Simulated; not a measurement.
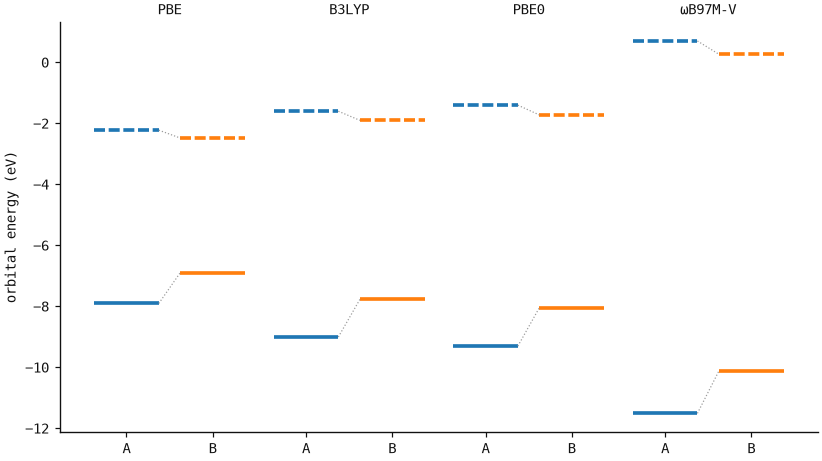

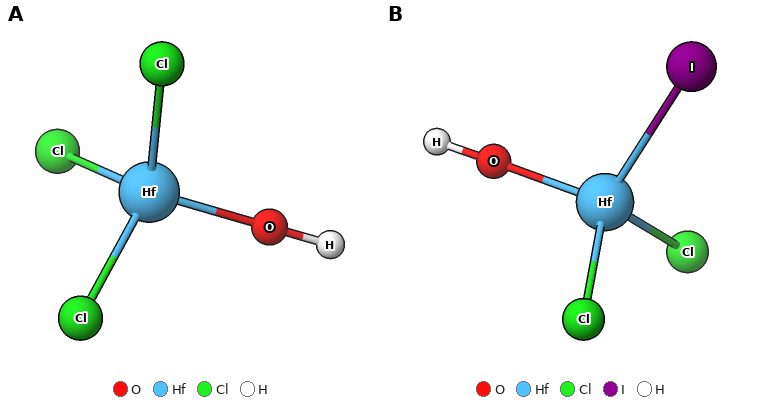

One change: A, HfHOCl₃ (SMILES [OH][Hf]([Cl])([Cl])[Cl]), becomes B, HfHOICl₂ (SMILES [OH][Hf]([Cl])([Cl])[I]). Cl on Hf is replaced by I. HOMO (solid) and LUMO (dashed) computed in def2-TZVPP at PBE0-D4/def2-TZVP geometries, both minima by their frequencies, gas phase. Empty levels above zero depend strongly on the basis.

What does the change do to HOMO and LUMO?

PBE: the HOMO rises by 1.01 eV, the LUMO falls by 0.26 eV, and the separation goes from 5.68 to 4.41 eV. B3LYP: the HOMO rises by 1.23 eV, the LUMO falls by 0.30 eV, and the separation goes from 7.40 to 5.87 eV. PBE0: the HOMO rises by 1.26 eV, the LUMO falls by 0.32 eV, and the separation goes from 7.90 to 6.32 eV. ωB97M-V: the HOMO rises by 1.39 eV, the LUMO falls by 0.44 eV, and the separation goes from 12.21 to 10.38 eV.

Do the functionals agree on the effect?

They agree on the direction for both levels; the HOMO shift lies between 1.01 and 1.39 eV and the LUMO shift between −0.44 and −0.26 eV, while the separations themselves differ by up to 6.5 eV between functionals.

Caveats: core potentials past krypton; spin-orbit coupling is left out, and with I and Hf it can shift these values.
